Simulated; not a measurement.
A free Nb atom; electrons: [Kr] 4d4 5s1. Level of theory: scalar-relativistic Kohn-Sham, PBE, spin-unpolarised, spherical densities, point nucleus. Computed with the in-house radial solver.

Wanted: the number of electrons inside radius r (solid) and the radial density 4πr²ρ (dashed).

The count levels off at 41 electrons. Half of them lie within 0.438 bohr, 90 % within 1.83 bohr and 99 % within 4.60 bohr. The radial density has minima at 0.0512, 0.227 and 0.904 bohr, where the count stands at 2.0, 11.1 and 29.4; these part the shells that the density resolves.

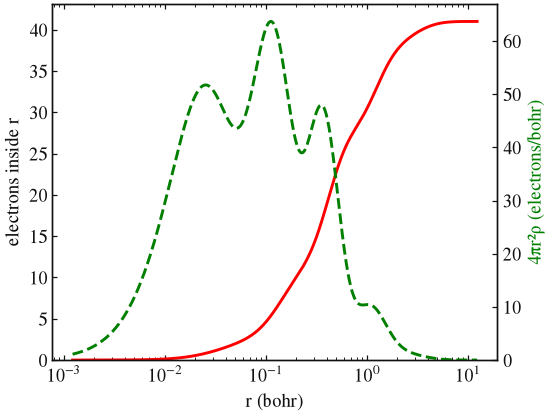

Timing: the run behind this needed 0.11 s (wall time) on one thread (processor not recorded).
